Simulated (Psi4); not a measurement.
Run report: PH₂, geometry relaxation

System: PH₂, multiplicity 2.
Method: PBE0/def2-TZVP, UKS, dispersion D4 (Psi4 1.11).

The geometry comes from this level: PBE0-D4/def2-TZVP.

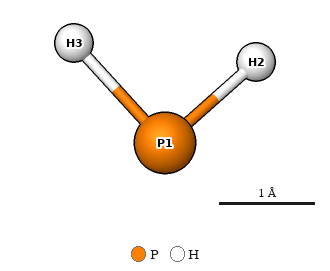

*The input geometry (ball-and-stick view, seen at a tilt; atoms are numbered from 1 in the order of the input).*

Bond lengths as drawn: H–P 1.42 Å.

### Input file (input.in)
```
memory 1600 mb

molecule {
  0 2
  P      0.525730    -0.309370     0.258210
  H      0.114640     1.051490     0.176750
  H     -0.640370    -0.742120    -0.434970
  units angstrom
}

set basis def2-TZVP
set reference uks
set geom_maxiter 60

optimize("pbe0-d4")
```

Run as:
```bash
psi4 input.in input.out -n 1
```

### What the program printed
```
Psi4 1.11 release

gradient() will perform analytic gradient computation.

   => Loading Basis Set <=

    Name: DEF2-TZVP
    Role: ORBITAL
    Keyword: BASIS

   => PBE0-D4(BJ,EEQ)ATM: Empirical Dispersion <=

        a1 =       0.400856
        a2 =       5.029288
       alp =      16.000000
        s6 =       1.000000
        s8 =       1.200655
        s9 =       1.000000
        ga =       3.000000
        gc =       2.000000
        wf =       6.000000

         ---------------------------------------------------------
                                   SCF
                              UKS Reference
                        1 Threads,   1525 MiB Core
         ---------------------------------------------------------

  ==> Geometry <==

    Molecular point group: cs
    Full point group: Cs

    Geometry (in Angstrom), charge = 0, multiplicity = 2:

       Center              X                  Y                   Z               Mass
    ------------   -----------------  -----------------  -----------------  -----------------
         P            0.053614617855    -0.028479080035     0.000000000000    30.973761998420
         H           -0.345407113057     1.338397767951     0.000000000000     1.007825032230
         H           -1.302345582071    -0.463142422308     0.000000000000     1.007825032230

  Running in cs symmetry.

  Rotational constants: A =      9.02270  B =      8.03923  C =      4.25131 [cm^-1]
  Rotational constants: A = 270493.81723  B = 241010.12787  C = 127451.11763 [MHz]
  Nuclear repulsion =   11.408385682516982

  Charge       = 0
  Multiplicity = 2
  Electrons    = 17
  Nalpha       = 9
  Nbeta        = 8

  ==> Algorithm <==

  SCF Algorithm Type is DF.
  DIIS enabled.
  MOM disabled.
  Fractional occupation disabled.
  Guess Type is SAD.
  Energy threshold   = 1.00e-08
  Density threshold  = 1.00e-08
  Integral threshold = 1.00e-12

  ==> Primary Basis <==

  Basis Set: DEF2-TZVP
    Blend: DEF2-TZVP
    Number of shells: 21
    Number of basis functions: 49
    Number of Cartesian functions: 54
    Spherical Harmonics?: true
    Max angular momentum: 3

  ==> DFT Potential <==

   => LibXC <=

    Version 7.1.2

   => Composite Functional: PBE0-D4BJEEQATM <=

    PBE0-d4bjeeqatm Hyb-GGA Exchange-Correlation Functional

    Deriv               =              1
    GGA                 =           TRUE
    Meta                =          FALSE

    Exchange Hybrid     =           TRUE
    MP2 Hybrid          =          FALSE

   => Exchange Functionals <=

    0.7500   Perdew, Burke & Ernzerhof

   => Exact (HF) Exchange <=

    0.2500               HF

   => Correlation Functionals <=

    1.0000   Perdew, Burke & Ernzerhof

   => LibXC Density Thresholds  <==

    XC_HYB_GGA_XC_PBEH:  1.00E-15

   => Molecular Quadrature <=

    Radial Scheme          =       TREUTLER
    Pruning Scheme         =           NONE
    Nuclear Scheme         =       TREUTLER

    Blocking Scheme        =         OCTREE
    BS radius alpha        =              1
    Pruning alpha          =              1
    Radial Points          =             75
    Spherical Points       =            302
    Total Points           =          65507
    Total Blocks           =            547
    Max Points             =            255
    Max Functions          =             49
    Weights Tolerance      =       1.00E-15

   => Loading Basis Set <=

    Name: (DEF2-TZVP AUX)
    Role: JKFIT
    Keyword: DF_BASIS_SCF

  ==> Integral Setup <==

  DFHelper Memory: AOs need 0.004 GiB; user supplied 1.032 GiB.
  SCF_SUBTYPE=INCORE selected. In-core MEM_DF algorithm will be used.
  Using in-core AOs.

  ==> MemDFJK: Density-Fitted J/K Matrices <==

    J tasked:                   Yes
    K tasked:                   Yes
    wK tasked:                   No
    Memory [MiB]:              1056
    Algorithm:                 Core
    Schwarz Cutoff:           1E-12
    Mask sparsity (%):       0.0000
    Fitting Condition:        1E-10

   => Auxiliary Basis Set <=

  Basis Set: (DEF2-TZVP AUX)
    Blend: DEF2-UNIVERSAL-JKFIT
    Number of shells: 50
    Number of basis functions: 164
    Number of Cartesian functions: 195
    Spherical Harmonics?: true
    Max angular momentum: 4

  Cached 100.0% of DFT collocation blocks in 0.086 [GiB].

  Minimum eigenvalue in the overlap matrix is 1.6828570318E-02.
  Reciprocal condition number of the overlap matrix is 3.7983326471E-03.
    Using symmetric orthogonalization.

  ==> Pre-Iterations <==

  SCF Guess: Superposition of Atomic Densities via on-the-fly atomic UHF (no occupation information).

   -------------------------
    Irrep   Nso     Nmo
   -------------------------
     A'        35      35
     A"        14      14
   -------------------------
    Total      49      49
   -------------------------

  ==> Iterations <==

                           Total Energy        Delta E     RMS |[F,P]|

   @DF-UKS iter SAD:  -342.04470832497401   -3.42045e+02   0.00000e+00
   @DF-UKS iter   1:  -342.34968833413171   -3.04980e-01   8.85925e-03 ADIIS/DIIS
   @DF-UKS iter   2:  -342.36888521584609   -1.91969e-02   5.37385e-03 ADIIS/DIIS
   @DF-UKS iter   3:  -342.38093619094394   -1.20510e-02   4.13590e-04 ADIIS/DIIS
   @DF-UKS iter   4:  -342.38110120406037   -1.65013e-04   1.50292e-04 ADIIS/DIIS
   @DF-UKS iter   5:  -342.38112882745565   -2.76234e-05   2.44477e-05 DIIS
   @DF-UKS iter   6:  -342.38112984678190   -1.01933e-06   5.67131e-06 DIIS
   @DF-UKS iter   7:  -342.38112990065196   -5.38701e-08   1.15044e-06 DIIS
   @DF-UKS iter   8:  -342.38112990343183   -2.77987e-09   2.33368e-07 DIIS
   @DF-UKS iter   9:  -342.38112990356876   -1.36936e-10   4.87056e-08 DIIS
   @DF-UKS iter  10:  -342.38112990357689   -8.12861e-12   1.35225e-08 DIIS
   @DF-UKS iter  11:  -342.38112990357757   -6.82121e-13   1.78394e-09 DIIS
  Energy and wave function converged.

  ==> Post-Iterations <==

   Electrons on quadrature grid:
      Nalpha   =    8.9999981334 ; deviation = -1.867e-06
      Nbeta    =    7.9999980483 ; deviation = -1.952e-06
      Ntotal   =   16.9999961817 ; deviation = -3.818e-06

   @Spin Contamination Metric:   7.147111649E-03
   @S^2 Expected:                7.500000000E-01
   @S^2 Observed:                7.571471116E-01
   @S   Expected:                5.000000000E-01
   @S   Observed:                5.000000000E-01

    Orbital Energies [Eh]
    ---------------------

    Alpha Occupied:

       1Ap   -77.223779     2Ap    -6.620230     1App   -4.761644
       3Ap    -4.753844     4Ap    -4.750821     5Ap    -0.655608
       6Ap    -0.399377     7Ap    -0.322387     2App   -0.265287

    Alpha Virtual:

       8Ap     0.024950     9Ap     0.040808    10Ap     0.182193
      11Ap     0.189691     3App    0.234448     4App    0.248890
      12Ap     0.250893     5App    0.255425    13Ap     0.257166
      14Ap     0.351039    15Ap     0.473111    16Ap     0.531527
      17Ap     0.591595    18Ap     1.162578     6App    1.174617
      19Ap     1.197837     7App    1.212508     8App    1.214704
       9App    1.219342    20Ap     1.223365    21Ap     1.236720
      22Ap     1.262025    10App    1.323944    23Ap     1.433149
      24Ap     1.452435    11App    1.458324    25Ap     1.570423
      26Ap     1.644143    27Ap     1.836595    12App    1.962408
      13App    2.015821    28Ap     2.112686    29Ap     2.404708
      30Ap     2.543872    31Ap     2.661813    32Ap     2.748179
      14App    7.226395    33Ap     7.309355    34Ap     7.317807
      35Ap    13.741216

    Beta Occupied:

       1Ap   -77.219021     2Ap    -6.615372     3Ap    -4.750862
       4Ap    -4.748193     1App   -4.745174     5Ap    -0.620878
       6Ap    -0.393037     7Ap    -0.307449

    Beta Virtual:

       2App   -0.111453     8Ap     0.030412     9Ap     0.053496
      10Ap     0.193528    11Ap     0.213463    12Ap     0.258275
       3App    0.277053    13Ap     0.277529     4App    0.296996
       5App    0.301166    14Ap     0.355201    15Ap     0.491309
      16Ap     0.555278    17Ap     0.601272    18Ap     1.164843
       6App    1.196116    19Ap     1.223305    20Ap     1.226125
       7App    1.243139     8App    1.246597    21Ap     1.261948
       9App    1.265331    22Ap     1.294257    10App    1.358232
      23Ap     1.458412    24Ap     1.474665    11App    1.512274
      25Ap     1.580272    26Ap     1.655054    27Ap     1.836679
      12App    1.981617    13App    2.033439    28Ap     2.115015
      29Ap     2.406794    30Ap     2.547760    31Ap     2.661971
      32Ap     2.750058    14App    7.257572    33Ap     7.314455
      34Ap     7.323729    35Ap    13.751979

    Final Occupation by Irrep:
             Ap   App
    DOCC [     7,    1 ]
    SOCC [     0,    1 ]
    NA   [     7,    2 ]
    NB   [     7,    1 ]

  @DF-UKS Final Energy:  -342.38112990357757

   => Energetics <=

    Nuclear Repulsion Energy =             11.4083856825169825
    One-Electron Energy =                -495.6958331009728909
    Two-Electron Energy =                 159.8881762658004391
    DFT Exchange-Correlation Energy =     -17.9813524802833307
    Empirical Dispersion Energy =          -0.0005062706388129
    VV10 Nonlocal Energy =                  0.0000000000000000
    Total Energy =                       -342.3811299035775733

  UHF NO Occupations:
  HONO-2 :    6 Ap 1.9996347
  HONO-1 :    7 Ap 1.9970044
  HONO-0 :    2App 1.0000000
  LUNO+0 :    8 Ap 0.0029956
  LUNO+1 :    9 Ap 0.0003653
  LUNO+2 :   10 Ap 0.0002160
  LUNO+3 :    3App 0.0000009

Computation Completed

Properties will be evaluated at   0.000000,   0.000000,   0.000000 [a0]

Properties computed using the SCF density matrix

 Multipole Moments:

 ------------------------------------------------------------------------------------
     Multipole            Electronic (a.u.)      Nuclear  (a.u.)        Total (a.u.)
 ------------------------------------------------------------------------------------

 L = 1.  Multiply by 2.5417464519 to convert [e a0] to [Debye]
 Dipole X            :          1.3709891           -1.5940472           -0.2230581
 Dipole Y            :         -0.7282455            0.8467280            0.1184824
 Dipole Z            :          0.0000000            0.0000000            0.0000000
 Magnitude           :                                                    0.2525727

 ------------------------------------------------------------------------------------

	total time  =          9 seconds =       0.15 minutes

         ------------------------------------------------------------
                                   SCF GRAD
         ------------------------------------------------------------

  ==> Geometry <==

    Molecular point group: cs
    Full point group: Cs

    Geometry (in Angstrom), charge = 0, multiplicity = 2:

       Center              X                  Y                   Z               Mass
    ------------   -----------------  -----------------  -----------------  -----------------
         P            0.053614617855    -0.028479080035     0.000000000000    30.973761998420
         H           -0.345407113057     1.338397767951     0.000000000000     1.007825032230
         H           -1.302345582071    -0.463142422308     0.000000000000     1.007825032230

  Nuclear repulsion =   11.408385682516982

  ==> Basis Set <==

  Basis Set: DEF2-TZVP
    Blend: DEF2-TZVP
    Number of shells: 21
    Number of basis functions: 49
    Number of Cartesian functions: 54
    Spherical Harmonics?: true
    Max angular momentum: 3

  ==> DFJKGrad: Density-Fitted SCF Gradients <==

    Gradient:                    1
    J tasked:                  Yes
    K tasked:                  Yes
    wK tasked:                  No
    Integrals threads:           1
    Memory [MiB]:             1144
    Schwarz Cutoff:          1E-12
    Fitting Condition:       1E-10

   => Auxiliary Basis Set <=

  Basis Set: (DEF2-TZVP AUX)
    Blend: DEF2-UNIVERSAL-JKFIT
    Number of shells: 50
    Number of basis functions: 164
    Number of Cartesian functions: 195
    Spherical Harmonics?: true
    Max angular momentum: 4

  ==> DFT Potential <==

   => LibXC <=

    Version 7.1.2

   => Composite Functional: PBE0-D4BJEEQATM <=

    PBE0-d4bjeeqatm Hyb-GGA Exchange-Correlation Functional

    Deriv               =              1
    GGA                 =           TRUE
    Meta                =          FALSE

    Exchange Hybrid     =           TRUE
    MP2 Hybrid          =          FALSE

   => Exchange Functionals <=

    0.7500   Perdew, Burke & Ernzerhof

   => Exact (HF) Exchange <=

    0.2500               HF

   => Correlation Functionals <=

    1.0000   Perdew, Burke & Ernzerhof

   => LibXC Density Thresholds  <==

    XC_HYB_GGA_XC_PBEH:  1.00E-15

   => Molecular Quadrature <=

    Radial Scheme          =       TREUTLER
    Pruning Scheme         =           NONE
    Nuclear Scheme         =       TREUTLER

    Blocking Scheme        =         OCTREE
    BS radius alpha        =              1
    Pruning alpha          =              1
    Radial Points          =             75
    Spherical Points       =            302
    Total Points           =          65507
    Total Blocks           =            547
    Max Points             =            255
    Max Functions          =             49
    Weights Tolerance      =       1.00E-15

  -Total Gradient:
     Atom            X                  Y                   Z
    ------   -----------------  -----------------  -----------------
       1       -0.000078864181     0.000040705320     0.000000000000
       2        0.000020140379    -0.000056359237     0.000000000000
       3        0.000059366776     0.000015313050     0.000000000000

	total time  =          1 seconds =       0.02 minutes

    			-----------------------------------------

    			 OPTKING 3.0: for geometry optimizations

    			        with contributions from

    			-----------------------------------------

	                            ===> Fragment 1 <==

	 Z (Atomic Numbers)          Masses                          Geom
	      15.000000            30.973762          0.10131694 -0.05381766  0.00000000
	       1.000000             1.007825         -0.65272485  2.52920523  0.00000000
	       1.000000             1.007825         -2.46107647 -0.87521234  0.00000000

	 - Coordinate -           - BOHR/RAD -       - ANG/DEG -
	 R(1,2)           =         2.690834           1.423928
	 R(1,3)           =         2.690827           1.423924
	 B(2,1,3)         =         1.596975          91.499949

	        --- Internal Coordinate Step in ANG or DEG, aJ/ANG or AJ/DEG ---
	-------------------------------------------------------------------------------
	           Coordinate      Previous         Force          Change          New
	           ----------      --------        ------          ------        ------
	               R(1,2)       1.42393        0.00049        0.00015       1.42408
	               R(1,3)       1.42392        0.00050        0.00016       1.42408
	             B(2,1,3)      91.49995       -0.00000       -0.00324      91.49671
	-------------------------------------------------------------------------------

	                                 ==> Convergence Check <==

	Measures of convergence in internal coordinates in au.

	Criteria marked as inactive (o), active & met (*), and active & unmet ( ).

	----------------------------------------------------------------------------------------------~
	   Step    Total Energy     Delta E     Max Force     RMS Force      Max Disp      RMS Disp   ~
	----------------------------------------------------------------------------------------------~
	  Convergence Criteria     1.00e-06 *    3.00e-04 *             o    1.20e-03 *             o~
	----------------------------------------------------------------------------------------------~
	     1    -342.38112990   -3.42e+02      6.10e-05 *    4.95e-05 o    2.95e-04 *    2.40e-04 o  ~
	----------------------------------------------------------------------------------------------

Next Geometry in Ang
	Fragment 1 (Ang)

	    P   0.0536955669  -0.0285205829   0.0000000000
	    H  -0.3454084175   1.3384908898   0.0000000000
	    H  -1.3024252267  -0.4631940413   0.0000000000

    Final optimized geometry and variables:
    Molecular point group: cs
    Full point group: Cs

    Geometry (in Angstrom), charge = 0, multiplicity = 2:

    P            0.053614617855    -0.028479080035     0.000000000000
    H           -0.345407113057     1.338397767951     0.000000000000
    H           -1.302345582071    -0.463142422308     0.000000000000

    Psi4 run time: 0:00:11.77
```

### Standard output
```
Optimizer: Optimization complete!
```

### Summary

```tsv
quantity	value
outcome	converged
total energy	−342.381130 hartree
dispersion energy	−0.000506 hartree
basis functions	49
⟨S²⟩	0.757
dipole moment	0.64 D
hardware	1 thread of Intel Xeon @ 2.50GHz (Skylake/Cascade Lake), 189 GiB of memory available, shared host
wall time	16 s
peak memory	0.32 GiB
```
